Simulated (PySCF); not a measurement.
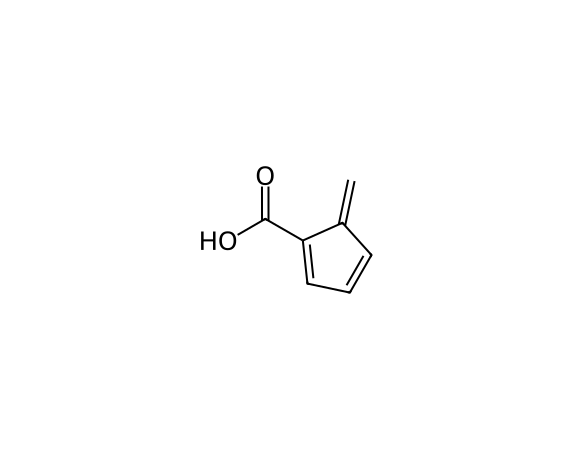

Transcribe the drawing into SMILES.

Answer. C=C1C=CC=C1C(=O)O

What is the molecular formula?

Answer. C7H6O2.

An optimisation with GFN2-xTB gave a structure of which point group?

Answer. Cs. Other conformers may differ.

The parts below concern this one geometry. Atoms keep their numbers from picture to picture. Computed geometry: GFN2-xTB optimisation. No frequency run is at hand to confirm it as a minimum.

## Geometry

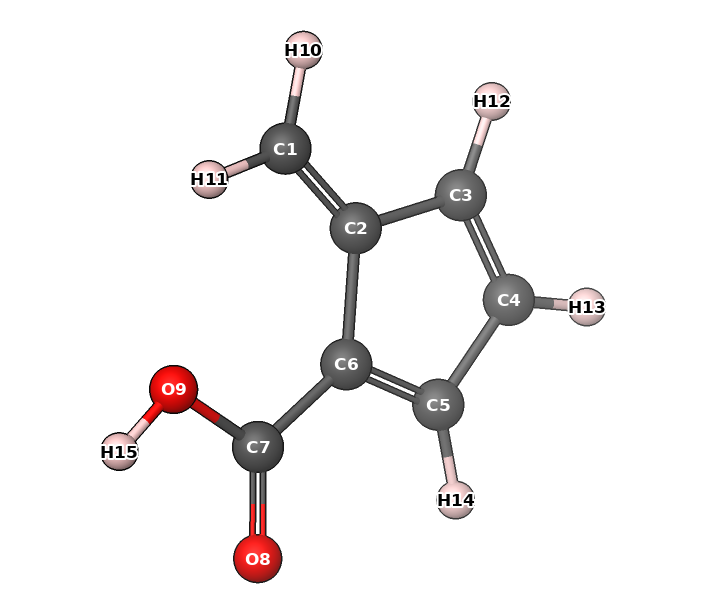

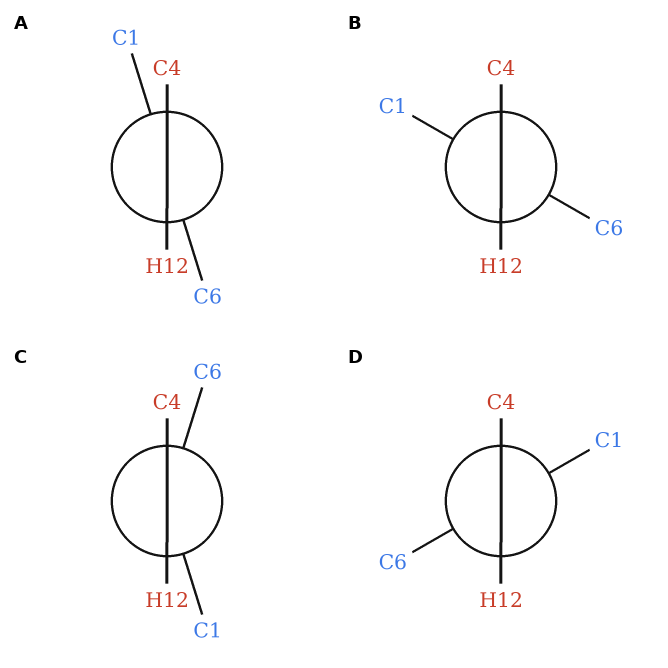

Atoms fade into the background with distance from the viewer. Bonds that would overlap in a projection are set slightly apart. No frequency run is at hand to confirm it as a minimum.

Which Newman projection shows the view along C3–C2, with C3 in front?

Answer. C. The torsion angle C4–C3–C2–C1 is 180°, antiperiplanar (anti).

## Polarisability

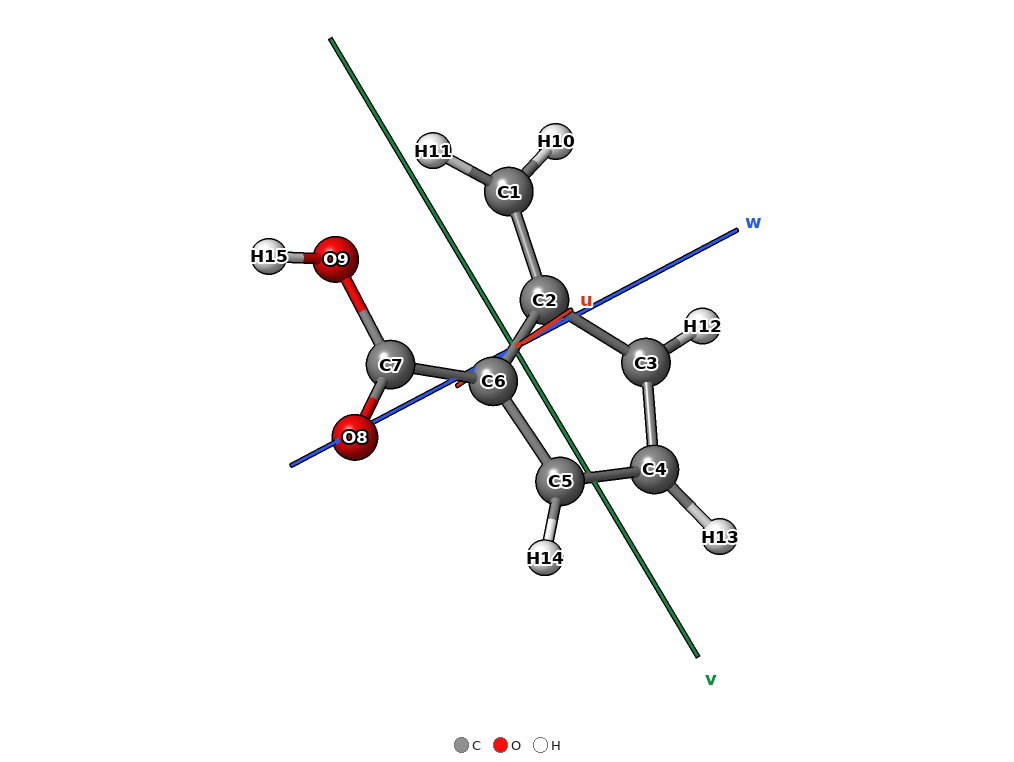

The lines u, v and w are the principal axes of the static dipole polarisability. No frequency run is at hand to confirm it as a minimum. Level of theory: PBE0/def2-SVPD (PySCF 2.14.0).

Along which axis is the molecule most polarisable, and along which least?

Answer. Most along v (in the molecular plane, nearly parallel to the C5–C6 bond), least along u (normal to the molecular plane).

Give the three principal values.

Answer. u 50.8, v 115.9, w 107.0 bohr³; mean 91.2, anisotropy 61.1 bohr³.

## Charges

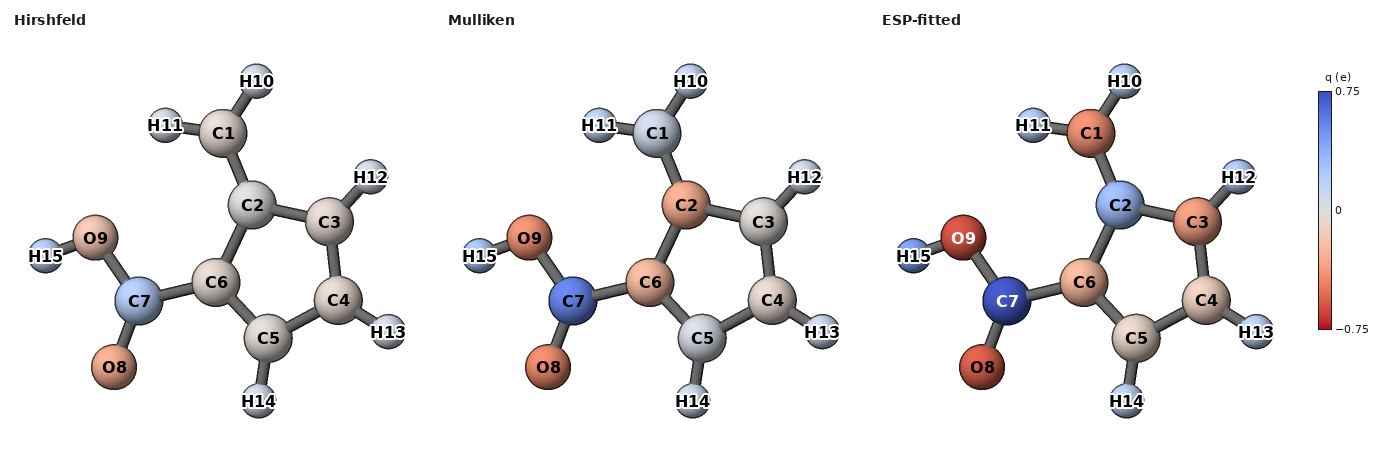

Atomic charges of one calculation by 3 schemes, on one colour scale. No frequency run is at hand to confirm it as a minimum. Level of theory: PBE0/pcSseg-1 (PySCF 2.14.0).

Which scheme gives the most polar picture (largest mean size of the charges)?

Answer. The ESP-fitted charges are the largest in size here, and the Hirshfeld charges the smallest.

On which atom do the schemes disagree most?

Answer. On C2 (from −0.29 to 0.29 e).

List the charges (e), one line for each set of equivalent atoms.

| atom | Hirshfeld | Mulliken | ESP-fitted |
| --- | --- | --- | --- |
| C1 | −0.04 | 0.08 | −0.40 |
| C2 | −0.01 | −0.29 | 0.29 |
| C3 | −0.05 | −0.02 | −0.35 |
| C4 | −0.05 | −0.06 | −0.12 |
| C5 | −0.02 | 0.03 | −0.08 |
| C6 | −0.04 | −0.23 | −0.24 |
| C7 | 0.20 | 0.54 | 0.70 |
| O8 | −0.28 | −0.42 | −0.56 |
| O9 | −0.16 | −0.39 | −0.59 |
| H10 | 0.06 | 0.12 | 0.19 |
| H11 | 0.05 | 0.14 | 0.20 |
| H12 | 0.06 | 0.07 | 0.20 |
| H13 | 0.06 | 0.09 | 0.15 |
| H14 | 0.06 | 0.08 | 0.17 |
| H15 | 0.19 | 0.24 | 0.43 |

## NMR shielding

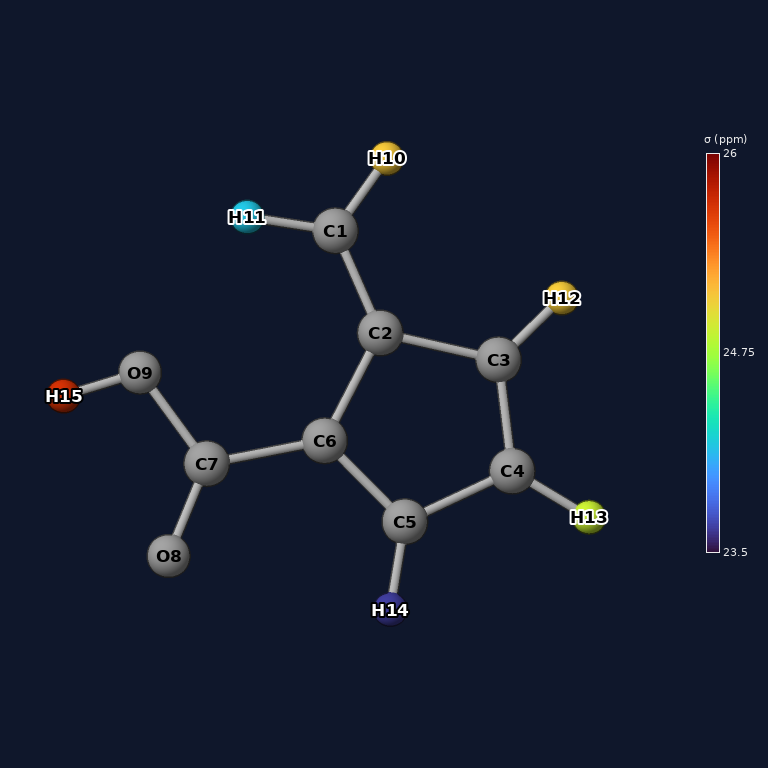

Atoms are coloured by their isotropic NMR shieldings (H only, the others grey). No frequency run is at hand to confirm it as a minimum. Level of theory: GIAO PBE0/pcSseg-1 NMR shielding, non-relativistic, gas phase (PySCF 2.14.0).

Which H atom is the most shielded (lowest chemical shift)?

Answer. H15 (25.69 ppm).

Which H atom is the least shielded (highest chemical shift)?

Answer. H14 (23.65 ppm).

How wide is the range of H shifts?

Answer. 2.04 ppm.

List the isotropic NMR shieldings of the H atoms.

| atom | σ (ppm) |
| --- | --- |
| H10 | 25.10 |
| H11 | 24.17 |
| H12 | 25.10 |
| H13 | 24.89 |
| H14 | 23.65 |
| H15 | 25.69 |

## Excitation

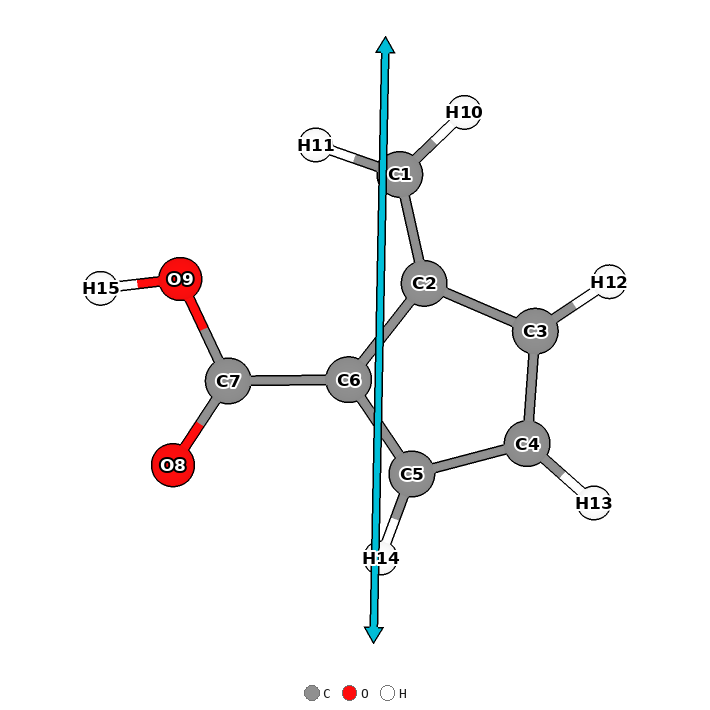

The double arrow shows the direction of the transition dipole to excited singlet state 3 (its length means nothing). No frequency run is at hand to confirm it as a minimum. Method: TDDFT PBE0/def2-SVPD, vertical, gas phase, core orbitals frozen in the response (PySCF 2.14.0).

How is the transition polarised?

Answer. In the molecular plane, nearly parallel to the C3–C4 bond.

Where does the transition lie, and how strong is it?

Answer. 4.97 eV (250 nm), oscillator strength 0.21, mainly HOMO−1 → LUMO (weight 0.84); transition dipole 3.32 D.

Mulliken values depend strongly on the basis set and can even reverse the polarity of a bond.

Wall-clock times with 15 atoms in the input: PBE0/pcSseg-1 NMR shielding, 48 s; TDDFT PBE0/def2-SVPD, 63 s. They ran on one thread of Intel Xeon at 2.7 GHz. Each time covers all that its run computed. The hosts were shared with other jobs, which can slow a run.
